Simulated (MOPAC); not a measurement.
Property calculation, with input and output: C₂H₇Al

The run: property calculation of C₂H₇Al. Method and program: AM1, closed shell, COSMO solvent dmso (MOPAC 23.2.5).

The geometry was optimised with AM1.

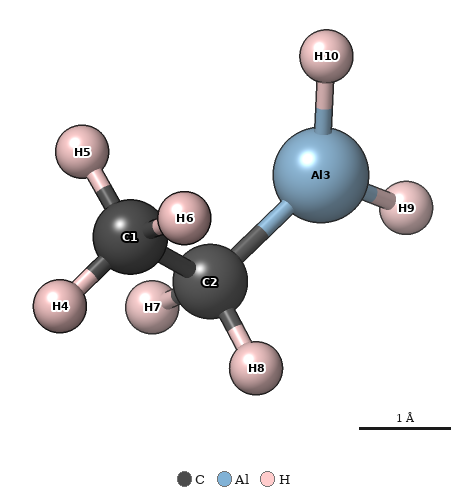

Figure 1. The input geometry (ball-and-stick view, seen at a tilt; atoms are numbered from 1 in the order of the input). Sticks mark near contacts.

## Input (run.mop)
```
AM1 ESP EPS=46.8 ENPART MULLIK 1SCF AUX(PRECISION=6) T=10M THREADS=1
properties of C2H7Al
C[CH2][AlH2]
C      0.000000 +1     0.000000 +1     0.000000 +1
C      1.501149 +1     0.000000 +1     0.000000 +1
Al     2.212487 +1     1.620133 +1     0.000000 +1
H     -0.396953 +1    -1.045802 +1    -0.041143 +1
H     -0.403476 +1     0.550777 +1    -0.885335 +1
H     -0.403368 +1     0.481935 +1     0.924603 +1
H      1.873325 +1    -0.570808 +1    -0.898855 +1
H      1.870970 +1    -0.578553 +1     0.894183 +1
H      3.636740 +1     1.760891 +1     0.051289 +1
H      1.388905 +1     2.790101 +1    -0.055619 +1
```

Launch command:
```bash
mopac run.mop
```

## Log
```
MOPAC v23.2.5
AM1 CALCULATION RESULTS

 *  AM1        - The AM1 Hamiltonian to be used
 *  ESP        - ELECTROSTATIC POTENTIAL CALCULATION
 *  EPS=46.8   - USE COSMO IMPLICIT SOLVATION MODEL
 *  1SCF       - DO 1 SCF AND THEN STOP
 *  THREADS=1  - MULTI-THREADING NOT USED
 *  AUX        - OUTPUT AUXILIARY INFORMATION
 *  ENPART     - ENERGY TO BE PARTITIONED INTO COMPONENTS
 *  MULLIK     - THE MULLIKEN ANALYSIS TO BE PERFORMED
AM1 ESP EPS=46.8 ENPART MULLIK 1SCF AUX(PRECISION=6) T=10M THREADS=1
 properties of C2H7Al
 C[CH2][AlH2]
   ATOM   CHEMICAL          X               Y               Z
  NUMBER   SYMBOL      (ANGSTROMS)     (ANGSTROMS)     (ANGSTROMS)

     1       C          0.00000000  *   0.00000000  *   0.00000000  *
     2       C          1.50114900  *   0.00000000  *   0.00000000  *
     3      Al          2.21248700  *   1.62013300  *   0.00000000  *
     4       H         -0.39695300  *  -1.04580200  *  -0.04114300  *
     5       H         -0.40347600  *   0.55077700  *  -0.88533500  *
     6       H         -0.40336800  *   0.48193500  *   0.92460300  *
     7       H          1.87332500  *  -0.57080800  *  -0.89885500  *
     8       H          1.87097000  *  -0.57855300  *   0.89418300  *
     9       H          3.63674000  *   1.76089100  *   0.05128900  *
    10       H          1.38890500  *   2.79010100  *  -0.05561900  *

          CARTESIAN COORDINATES

    NO.       ATOM           X           Y           Z

     1         C          0.0000      0.0000      0.0000
     2         C          1.5011      0.0000      0.0000
     3        Al          2.2125      1.6201      0.0000
     4         H         -0.3970     -1.0458     -0.0411
     5         H         -0.4035      0.5508     -0.8853
     6         H         -0.4034      0.4819      0.9246
     7         H          1.8733     -0.5708     -0.8989
     8         H          1.8710     -0.5786      0.8942
     9         H          3.6367      1.7609      0.0513
    10         H          1.3889      2.7901     -0.0556

           Empirical Formula: C2 H7 Al  =    10 atoms

      MOLECULAR POINT GROUP   :   Cs

      RHF CALCULATION, NO. OF DOUBLY OCCUPIED LEVELS = 9

 -------------------------------------------------------------------------------
 AM1 ESP EPS=46.8 ENPART MULLIK 1SCF AUX(PRECISION=6) T=10M THREADS=1
 properties of C2H7Al
 C[CH2][AlH2]

     1SCF WAS SPECIFIED, SO BFGS WAS NOT USED
     SCF FIELD WAS ACHIEVED

                              AM1 CALCULATION

          FINAL HEAT OF FORMATION =        -10.20868 KCAL/MOL =     -42.71312 KJ/MOL
          VAN DER WAALS AREA      =        110.14 SQUARE ANGSTROMS

          DIELECTRIC ENERGY       =         -0.10203 EV
          COSMO AREA              =        110.14 SQUARE ANGSTROMS
          COSMO VOLUME            =         99.15 CUBIC ANGSTROMS

          IONIZATION POTENTIAL    =         10.362517 EV
          HOMO LUMO ENERGIES (EV) =        -10.363 -0.570
          NO. OF FILLED LEVELS    =          9
          MOLECULAR WEIGHT        =         58.0588         POINT GROUP:  Cs

          MOLECULAR DIMENSIONS (Angstroms)

            Atom       Atom       Distance
            H     9    H     4     4.91495
            H    10    H     8     3.19401
            H     7    H     6     2.42120

          SCF CALCULATIONS        =          2

          WALL-CLOCK TIME         =      0.008 SECONDS
          COMPUTATION TIME        =      0.011 SECONDS

   ATOM   CHEMICAL          X               Y               Z
  NUMBER   SYMBOL      (ANGSTROMS)     (ANGSTROMS)     (ANGSTROMS)

     1       C          0.00000000  *   0.00000000  *   0.00000000  *
     2       C          1.50114900  *   0.00000000  *   0.00000000  *
     3      Al          2.21248700  *   1.62013300  *   0.00000000  *
     4       H         -0.39695300  *  -1.04580200  *  -0.04114300  *
     5       H         -0.40347600  *   0.55077700  *  -0.88533500  *
     6       H         -0.40336800  *   0.48193500  *   0.92460300  *
     7       H          1.87332500  *  -0.57080800  *  -0.89885500  *
     8       H          1.87097000  *  -0.57855300  *   0.89418300  *
     9       H          3.63674000  *   1.76089100  *   0.05128900  *
    10       H          1.38890500  *   2.79010100  *  -0.05561900  *

                             CARTESIAN COORDINATES

   1    C        0.000000000     0.000000000     0.000000000
   2    C        1.501149000     0.000000000     0.000000000
   3   Al        2.212487000     1.620133000     0.000000000
   4    H       -0.396953000    -1.045802000    -0.041143000
   5    H       -0.403476000     0.550777000    -0.885335000
   6    H       -0.403368000     0.481935000     0.924603000
   7    H        1.873325000    -0.570808000    -0.898855000
   8    H        1.870970000    -0.578553000     0.894183000
   9    H        3.636740000     1.760891000     0.051289000
  10    H        1.388905000     2.790101000    -0.055619000

           Empirical Formula: C2 H7 Al  =    10 atoms

      MOLECULAR POINT GROUP   :   Cs

                  EIGENVALUES
 -33.23953 -23.32441 -15.28280 -14.84682 -13.91276 -12.86379 -11.64087 -11.02773
 -10.36252  -0.56992   1.75945   2.86956   2.93374   4.13042   4.54062   4.82161
   5.05042   5.12806   5.31736

              NET ATOMIC CHARGES AND DIPOLE CONTRIBUTIONS

  ATOM NO.   TYPE          CHARGE      No. of ELECS.   s-Pop       p-Pop
    1          C          -0.194963        4.1950     1.21962     2.97534
    2          C          -0.365116        4.3651     1.23133     3.13379
    3         Al           0.432788        2.5672     1.02530     1.54191
    4          H           0.061904        0.9381     0.93810
    5          H           0.068008        0.9320     0.93199
    6          H           0.068465        0.9315     0.93154
    7          H           0.101381        0.8986     0.89862
    8          H           0.099206        0.9008     0.90079
    9          H          -0.136802        1.1368     1.13680
   10          H          -0.134871        1.1349     1.13487
 DIPOLE           X         Y         Z       TOTAL
 POINT-CHG.     0.099    -0.123    -0.007     0.158
 HYBRID        -0.258    -0.619    -0.006     0.671
 SUM           -0.159    -0.742    -0.013     0.759

          ATOMIC ORBITAL ELECTRON POPULATIONS

     Atom    s        px        py        pz
    1  C   1.21962   0.95448   1.00809   1.01276
    2  C   1.23133   0.98680   1.12859   1.01840
    3 Al   1.02530   0.75405   0.72028   0.06758
    4  H   0.93810
    5  H   0.93199
    6  H   0.93154
    7  H   0.89862
    8  H   0.90079
    9  H   1.13680
   10  H   1.13487

            For more detail of energy partitioning, add keyword 'LARGE'

                    Total contribution from hydrogen bonds:         0.000 disp.:    0.000 Tot:     0.000 kcal/mol

***  SUMMARY OF ENERGY PARTITION  ***
 ---------------------------------------
     ONE-CENTER TERMS

 ELECTRON-NUCLEAR  (ONE-ELECTRON)         -501.1373 EV
 ELECTRON-ELECTRON (TWO-ELECTRON)          201.4257 EV

 TOTAL OF ONE-CENTER TERMS                -299.7116 EV
 ---------------------------------------
     TWO-CENTER TERMS

 RESONANCE ENERGY                          -87.1051 EV
 EXCHANGE ENERGY                           -45.0530 EV

 EXCHANGE + RESONANCE ENERGY:             -132.1581 EV

 ELECTRON-ELECTRON REPULSION               812.5770 EV
 ELECTRON-NUCLEAR ATTRACTION             -1642.9837 EV
 NUCLEAR-NUCLEAR REPULSION                 860.0249 EV

 TOTAL ELECTROSTATIC INTERACTION            29.6182 EV

 GRAND TOTAL OF TWO-CENTER TERMS          -102.5399 EV
 ---------------------------------------
 ETOT (EONE + ETWO)                       -402.2515 EV

           MULLIKEN POPULATION ANALYSIS

        MULLIKEN POPULATIONS AND CHARGES

      NO.  ATOM   POPULATION      CHARGE
        1    C     4.332223     -0.332223
        2    C     4.560795     -0.560795
        3   Al     2.330260      0.669740
        4    H     0.894377      0.105623
        5    H     0.889782      0.110218
        6    H     0.888915      0.111085
        7    H     0.865659      0.134341
        8    H     0.867577      0.132423
        9    H     1.186193     -0.186193
       10    H     1.184220     -0.184220

NAICAS DUMPED:  10.00 PERCENT COMPLETE
NAICAS DUMPED:  20.00 PERCENT COMPLETE
NAICAS DUMPED:  30.00 PERCENT COMPLETE
NAICAS DUMPED:  40.00 PERCENT COMPLETE
NAICAS DUMPED:  50.00 PERCENT COMPLETE
NAICAS DUMPED:  60.00 PERCENT COMPLETE
NAICAS DUMPED:  70.00 PERCENT COMPLETE
NAICAS DUMPED:  80.00 PERCENT COMPLETE
NAICAS DUMPED:  90.00 PERCENT COMPLETE
NAICAS DUMPED: 100.00 PERCENT COMPLETE

            ELECTROSTATIC POTENTIAL CHARGES

               ATOM NO.    TYPE    CHARGE
                    1          C    -0.1209
                    2          C    -0.4046
                    3         Al     1.1155
                    4          H     0.0510
                    5          H     0.0276
                    6          H     0.0319
                    7          H     0.0723
                    8          H     0.0676
                    9          H    -0.4347
                   10          H    -0.4057

            THE NUMBER OF POINTS IS:       600
            THE RMS DEVIATION IS:       2.0420
            THE RRMS DEVIATION IS:      0.2167

     DIPOLE MOMENT EVALUATED FROM THE POINT CHARGES

             X        Y        Z       TOTAL
          -0.3180  -0.9286  -0.0059   0.9815

         TIME TO CALCULATE ESP:    0.05 SECONDS

 *                    *
 * JOB ENDED NORMALLY *
 *                    *

 TOTAL JOB TIME:             0.07 SECONDS

 == MOPAC DONE ==
```

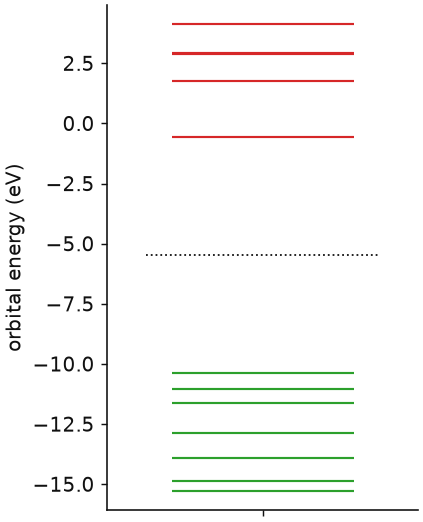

Figure 2. Orbital energies near the frontier; the dotted line parts filled from empty levels, and levels within 0.02 eV of each other stand side by side. Highest filled −10.36 eV, lowest empty −0.57 eV, 9.79 eV apart.

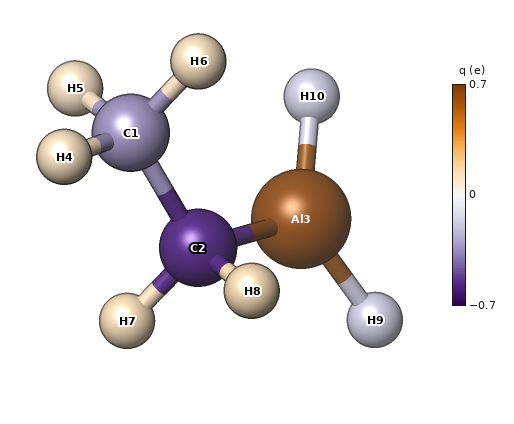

Figure 3. Mulliken charges, as the colour of each atom (ball-and-stick view, seen at a tilt; atoms are numbered from 1 in the order of the input). By element: C −0.56 to −0.33, Al +0.67 and H −0.19 to +0.13 e.

## Key numbers

- outcome: converged
- heat of formation: −10.21 kcal/mol
- basis functions: 19
- HOMO: −10.36 eV
- LUMO: −0.57 eV
- dipole moment: 0.76 D
- hardware: 1 thread of Intel Xeon @ 2.50GHz (Skylake/Cascade Lake), 64 GiB of memory available, shared host
- peak memory: 0.11 GiB

## Notes

MOPAC's energies along a path are heats of formation.
